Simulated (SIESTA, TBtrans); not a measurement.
# Green-function transport: 1 layer of MgO(001) between ordered CoFe, Fe at both faces (100) leads (relaxed at zero bias, lead layers held), part 3 of 5

Which level of theory is enough for the transmission of 1 layer of MgO(001) between ordered CoFe, Fe at both faces (100) leads (relaxed at zero bias, lead layers held)? The current runs along the third cell vector; the first and last atoms are layers of the leads.

SIESTA 5.4.2 and TBtrans 5.4.2; PBE, numerical atomic orbitals (DZP), PseudoDojo norm-conserving files converted to PSML; other levels are named step by step (the session's first sound run).

So far. Step 2 (Relaxing the channel): The path lists 5 of the run's 6 geometries; the energy of the last one is missing from the table. From the first geometry to the last the energy changes by -0.0602 eV. Step 3 (Bulk run of the lead): SIESTA lists orbital radii in bohr. The longest on the lead's atoms, 6.58 bohr, is 3.48 Å, so two such orbitals overlap up to 6.96 Å; the nearest atoms of layers two apart are 10.20 Å apart.

### Step 4. The junction at zero bias, case PBE, DZP, periodic

This step: PBE, numerical atomic orbitals (DZP), PseudoDojo norm-conserving files converted to PSML; periodic run of the junction (SIESTA 5.4.2).

System of this step: 1 layer of MgO(001) between ordered CoFe, Fe at both faces (100) leads as built, then relaxed. The cell holds 19 atoms: 8 Co, 9 Fe, 1 O and 1 Mg. Cell: a = 2.857 Å, b = 2.857 Å, c = 27.156 Å, α = 90.0°, β = 90.0°, γ = 90.0°. Regions: left electrode layer, 6 atoms (3 Co and 3 Fe); scattering region, 7 atoms (2 Co, 3 Fe, 1 O and 1 Mg); right electrode layer, 6 atoms (3 Co and 3 Fe). The structure's axis is c.

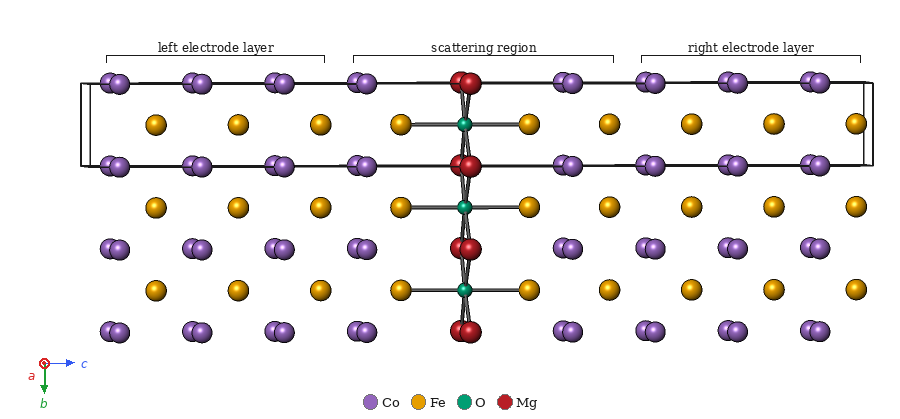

The cell of this step (cobalt purple, iron orange, oxygen teal, magnesium red). 1×3×1 cells are drawn. Some periodic images of atoms are drawn too.

The junction runs as a periodic cell, and its Hamiltonian is saved for the transmission.

Input file DEV.fdf:

```
SystemLabel DEV
NumberOfAtoms 19
NumberOfSpecies 4
%block ChemicalSpeciesLabel
  1 27 Co
  2 26 Fe
  3 8 O
  4 12 Mg
%endblock ChemicalSpeciesLabel
LatticeConstant 1.0 Ang
%block LatticeVectors
  2.857000 0.000000 0.000000
  0.000000 2.857000 0.000000
  0.000000 0.000000 27.156000
%endblock LatticeVectors
AtomicCoordinatesFormat Ang
%block AtomicCoordinatesAndAtomicSpecies
  0.000000 0.000000 0.714250 1
  1.428500 1.428500 2.142750 2
  0.000000 0.000000 3.571250 1
  1.428500 1.428500 4.999750 2
  0.000000 0.000000 6.428250 1
  1.428500 1.428500 7.856750 2
  0.000000 -0.000000 9.290051 1
  1.428500 1.428500 10.640896 2
  1.428500 1.428500 12.856390 3
  0.000000 0.000000 12.893400 4
  1.428500 1.428500 15.095254 2
  0.000000 0.000000 16.433806 1
  1.428500 1.428500 17.878551 2
  0.000000 0.000000 19.299250 1
  1.428500 1.428500 20.727750 2
  0.000000 0.000000 22.156250 1
  1.428500 1.428500 23.584750 2
  0.000000 0.000000 25.013250 1
  1.428500 1.428500 26.441750 2
%endblock AtomicCoordinatesAndAtomicSpecies
%block DM.InitSpin
  1 1.80
  2 2.60
  3 1.80
  4 2.60
  5 1.80
  6 2.60
  7 1.80
  8 2.60
  11 2.60
  12 1.80
  13 2.60
  14 1.80
  15 2.60
  16 1.80
  17 2.60
  18 1.80
  19 2.60
%endblock DM.InitSpin
XC.Functional GGA
XC.Authors PBE
PAO.BasisSize DZP
PAO.EnergyShift 0.01 Ry
PAO.SplitNorm 0.15
Mesh.Cutoff 300 Ry
ElectronicTemperature 300 K
Spin polarized
MaxSCFIterations 200
SCF.MustConverge true
SCF.DM.Tolerance 0.0001
SCF.H.Tolerance 0.001 eV
SCF.Mixer.Method Pulay
SCF.Mixer.Weight 0.05
SCF.Mixer.History 10
WriteMullikenPop 1
%block kgrid.MonkhorstPack
  10 0 0 0.0
  0 10 0 0.0
  0 0 2 0.0
%endblock kgrid.MonkhorstPack
%block TS.Elecs
  Left
  Right
%endblock TS.Elecs
%block TS.Elec.Left
  HS ELEC.TSHS
  DM-init bulk
  chemical-potential Left
  semi-inf-direction -A3
  electrode-position 1
  bulk true
  Eta 0.0001 eV
  Out-of-core true
  tbt.Out-of-core false
%endblock TS.Elec.Left
%block TS.Elec.Right
  HS ELEC.TSHS
  DM-init bulk
  chemical-potential Right
  semi-inf-direction +A3
  electrode-position end -1
  bulk true
  Eta 0.0001 eV
  Out-of-core true
  tbt.Out-of-core false
%endblock TS.Elec.Right
%block TS.ChemPots
  Left
  Right
%endblock TS.ChemPots
%block TS.ChemPot.Left
  mu V/2
  contour.eq
    begin
      C-Left
      T-Left
    end
%endblock TS.ChemPot.Left
%block TS.Contour.C-Left
  part circle
  from -120.0 eV + V/2 to -10 kT + V/2
  points 40
  method g-legendre
%endblock TS.Contour.C-Left
%block TS.Contour.T-Left
  part tail
  from prev to inf
  points 10
  method g-fermi
%endblock TS.Contour.T-Left
%block TS.ChemPot.Right
  mu -V/2
  contour.eq
    begin
      C-Right
      T-Right
    end
%endblock TS.ChemPot.Right
%block TS.Contour.C-Right
  part circle
  from -120.0 eV - V/2 to -10 kT - V/2
  points 40
  method g-legendre
%endblock TS.Contour.C-Right
%block TS.Contour.T-Right
  part tail
  from prev to inf
  points 10
  method g-fermi
%endblock TS.Contour.T-Right
TS.Elecs.Neglect.Principal true
TS.Contours.Eq.Pole 2.5 eV
%block TS.Contours.nEq
  neq
%endblock TS.Contours.nEq
%block TS.Contour.nEq.neq
  part line
  from -|V|/2 - 5 kT to |V|/2 + 5 kT
  delta 0.02 eV
  method mid-rule
%endblock TS.Contour.nEq.neq
Diag.ParallelOverK true
SaveElectrostaticPotential true
DM.UseSaveDM true
SolutionMethod diagon
TS.HS.Save true
```

Launch:

```sh
OMP_NUM_THREADS=1 mpirun -n 4 siesta DEV.fdf > periodic.scf0.out
```

Log:

```text
[set-up: chosen lines alone; mixer, timer, moment and ruler lines and repeats of a warning are left out throughout]
                           *  WELCOME TO SIESTA  *
reinit: Reading from file DEV.fdf
reinit: System Label: DEV
Semicore shell(s) with  8 electrons included in the valence for Co
Semicore shell(s) with  8 electrons included in the valence for Fe
Semicore shell(s) with  8 electrons included in the valence for Mg
# WARNING: This information might be incomplete!
siesta: System type = bulk
initatomlists: Number of atoms, orbitals, and projectors:     19   345   327
redata: Spin configuration                          = collinear
redata: Mesh Cutoff                                 =   300.0000 Ry
redata: Max. number of SCF Iter                     =      200
Total number of electrons:   296.000000
siesta: k-grid: Number of k-points = 116
Attempting to read DM from file... Failed...
InitMesh: MESH = 30 x 30 x 288 = 259200
InitMesh: Mesh cutoff (required, used) =   300.000   304.736 Ry
[...]
iscf     Eharris(eV)        E_KS(eV)     FreeEng(eV)     dDmax    Ef(eV) dHmax(eV)
   scf:    1   -65699.687640   -65950.761928   -65950.789785  0.690345 -1.740654 69.695592
   scf:    2   -35121.161458   -56112.157469   -56112.206771  0.902421 -2.261783765.440235
   scf:    3   -65808.350697   -65998.464991   -65998.500140  0.850077 -2.083486 33.802404
   scf:    4   -65982.177023   -66010.587460   -66010.612595  0.197849 -2.210707 37.930575
   scf:    5   -65999.898905   -66014.667023   -66014.693002  0.084545 -2.507926 42.930146
   scf:    6   -66048.462441   -66040.048428   -66040.072873  0.073030 -2.857192 24.879172
   scf:    7   -66062.790398   -66056.264062   -66056.292548  0.112337 -3.490793  6.276919
   scf:    8   -66055.622028   -66057.403300   -66057.433183  0.061712 -3.660078 12.014899
   scf:    9   -66055.643652   -66057.074942   -66057.105894  0.029013 -3.774951 16.233060
   scf:   10   -66059.965528   -66058.933793   -66058.964095  0.035971 -3.797569  7.792799
   scf:   11   -66059.905792   -66059.579768   -66059.609724  0.012666 -3.822721  3.505762
   scf:   12   -66059.734270   -66059.672422   -66059.702190  0.006201 -3.825358  3.006756
   scf:   13   -66059.766470   -66059.748466   -66059.777594  0.006006 -3.818180  1.099875
   scf:   14   -66059.796148   -66059.773511   -66059.802523  0.004027 -3.812948  1.232128
   scf:   15   -66059.958601   -66059.865041   -66059.892744  0.028376 -3.768333  0.443844
   scf:   16   -66059.881172   -66059.873975   -66059.901526  0.003430 -3.763422  0.217868
   scf:   17   -66059.884379   -66059.879257   -66059.906658  0.002441 -3.760034  0.117745
   scf:   18   -66059.905277   -66059.892153   -66059.919322  0.008395 -3.745442  0.141423
   scf:   19   -66059.897462   -66059.894784   -66059.921954  0.002781 -3.741384  0.124702
   scf:   20   -66059.898654   -66059.896717   -66059.923921  0.002589 -3.740424  0.141837
   scf:   21   -66059.897031   -66059.896915   -66059.924137  0.000406 -3.740333  0.060436
   scf:   22   -66059.897613   -66059.897268   -66059.924497  0.000740 -3.739637  0.092099
   scf:   23   -66059.898521   -66059.897871   -66059.925125  0.001865 -3.736102  0.047460
   scf:   24   -66059.897955   -66059.897926   -66059.925192  0.000432 -3.735537  0.026162
   scf:   25   -66059.897970   -66059.897949   -66059.925221  0.000299 -3.734626  0.018232
   scf:   26   -66059.897994   -66059.897974   -66059.925250  0.000367 -3.734092  0.018202
   scf:   27   -66059.897985   -66059.897980   -66059.925266  0.000278 -3.733633  0.011919
   scf:   28   -66059.897977   -66059.897979   -66059.925270  0.000130 -3.733432  0.005973
   scf:   29   -66059.897980   -66059.897979   -66059.925272  0.000030 -3.733443  0.005730
   scf:   30   -66059.897984   -66059.897982   -66059.925276  0.000105 -3.733487  0.009029
   scf:   31   -66059.897983   -66059.897982   -66059.925280  0.000180 -3.733501  0.003838
   scf:   32   -66059.897980   -66059.897981   -66059.925280  0.000064 -3.733474  0.002157
   scf:   33   -66059.897981   -66059.897981   -66059.925281  0.000023 -3.733434  0.001653
   scf:   34   -66059.897981   -66059.897981   -66059.925281  0.000023 -3.733400  0.001352
   scf:   35   -66059.897979   -66059.897980   -66059.925281  0.000037 -3.733372  0.000753
SCF Convergence by DM+H criterion
max |DM_out - DM_in|         :     0.0000374844
max |H_out - H_in|      (eV) :     0.0007530801
SCF cycle converged after 35 iterations
[...]
siesta: E_KS(eV) =           -66059.8980
[...]
Max    0.196519    constrained
[...]
siesta: Final energy (eV):
siesta:  Band Struct. =  -10821.031745
siesta:       Kinetic =   30133.815457
siesta:       Hartree =   23054.833426
siesta:         Edftu =       0.000000
siesta:       Eso     =       0.000000
siesta:    Ext. field =       0.000000
siesta:         Exch. =  -10259.964723
siesta:         Corr. =    -534.131444
siesta:     Bulk bias =       0.000000
siesta:   Exch.-corr. =  -10794.096167
siesta:  Ion-electron =  -77700.117675
siesta:       Ion-ion =  -30754.333021
siesta:       Ekinion =       0.000000
siesta: D3 dispersion =       0.000000
siesta:         Total =  -66059.897980
siesta:         Fermi =      -3.733372
siesta: Atomic forces (eV/Ang):
siesta:      1   -0.000000    0.000000   -0.005295
siesta:      2    0.000000    0.000000   -0.003101
siesta:      3   -0.000000   -0.000000    0.033503
siesta:      4    0.000000   -0.000000   -0.002220
siesta:      5    0.000000    0.000000   -0.015726
siesta:      6   -0.000000    0.000000   -0.095094
siesta:      7    0.000000    0.000000   -0.133171
siesta:      8   -0.000000    0.000000    0.072515
siesta:      9   -0.000000   -0.000000   -0.028666
siesta:     10    0.000000   -0.000000    0.020582
siesta:     11   -0.000000    0.000000    0.007099
siesta:     12   -0.000000    0.000000    0.196519
siesta:     13   -0.000000   -0.000000   -0.000649
siesta:     14    0.000000    0.000000    0.022876
siesta:     15   -0.000000   -0.000000    0.023525
siesta:     16    0.000000    0.000000    0.007312
siesta:     17   -0.000000    0.000000    0.002527
siesta:     18    0.000000   -0.000000   -0.020664
siesta:     19   -0.000000    0.000000   -0.013217
siesta: ----------------------------------------
siesta:    Tot    0.000000    0.000000    0.068656
[...]
WARNING: BASIS_ENTHALPY and BASIS_HARRIS_ENTHALPY files are deprecated. They will be removed in future releases.
[...]
Mulliken Atomic Populations:
Atom #   charge [q] valence [e]      Sz [e]  Species
     1    -0.009267   17.009267    1.735801  Co
     2     0.009462   15.990538    2.918844  Fe
     3    -0.010733   17.010733    1.733772  Co
     4     0.010066   15.989934    2.921325  Fe
     5    -0.010596   17.010596    1.729153  Co
     6     0.012718   15.987282    2.897239  Fe
     7    -0.058197   17.058197    1.728682  Co
     8     0.089916   15.910084    2.982971  Fe
     9    -0.816523    6.816523    0.060984  O
    10     0.744401    9.255599   -0.105457  Mg
    11     0.074740   15.925260    2.958164  Fe
    12    -0.048049   17.048049    1.730957  Co
    13     0.014964   15.985036    2.897501  Fe
    14    -0.012015   17.012015    1.729937  Co
    15     0.010912   15.989088    2.920708  Fe
    16    -0.011240   17.011240    1.734046  Co
    17     0.009538   15.990462    2.918905  Fe
    18    -0.009334   17.009334    1.735805  Co
    19     0.009236   15.990764    2.923324  Fe
-------------------------------------------
 Total     0.000000               40.152661
[...]
Job completed
Job completed
```

Elapsed: 6.8 min, on 4 MPI ranks of Arm Neoverse V1, shared host; peak memory 1.1 GiB.

Numbers from this step:

* free energy: -66059.9253 eV
* Fermi energy: -3.733 eV
* orbitals: 345

Mulliken moment by atom:

```csv
atom,Mulliken moment (μB)
Co1,1.74
Fe2,2.92
Co3,1.73
Fe4,2.92
Co5,1.73
Fe6,2.90
Co7,1.73
Fe8,2.98
O9,0.06
Mg10,-0.11
Fe11,2.96
Co12,1.73
Fe13,2.90
Co14,1.73
Fe15,2.92
Co16,1.73
Fe17,2.92
Co18,1.74
Fe19,2.92
```

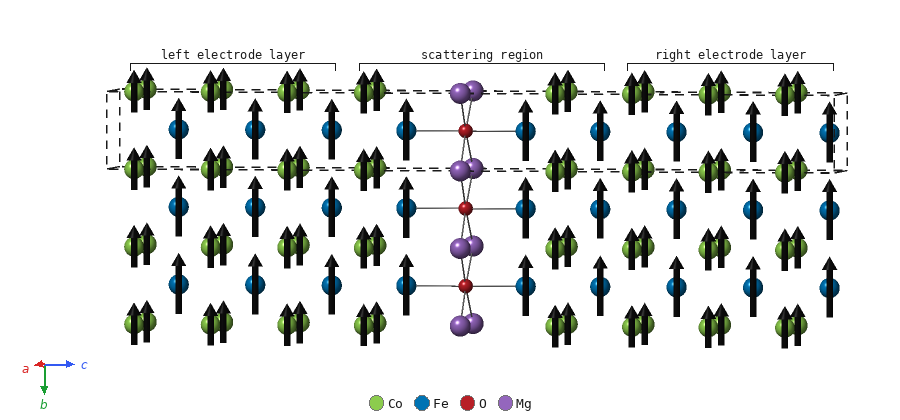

Mulliken moment as arrows, the longest 2.98 μB. Up and down stand for the sign. Arrows give size and sign along the axis of quantisation, drawn up and down the page. 1×3×1 cells are drawn. Some periodic images of atoms are drawn too.

This run is periodic; the leads' self-energies come in only at the next step.

(Part 3 of 5 ends here.)

[Logs are printed without paths, hosts, clocks, repeated set-up lines and the standing remarks that a program may print on its own settings, such as how far it seeks lower states.]

[Hosts, paths, dates, database ids (printed as entryN), source tags and the programs' standing remarks are cut or masked in the printed files.]

[The hand estimate by Mott's formula is printed only where it lies within 25 % of the full integral.]
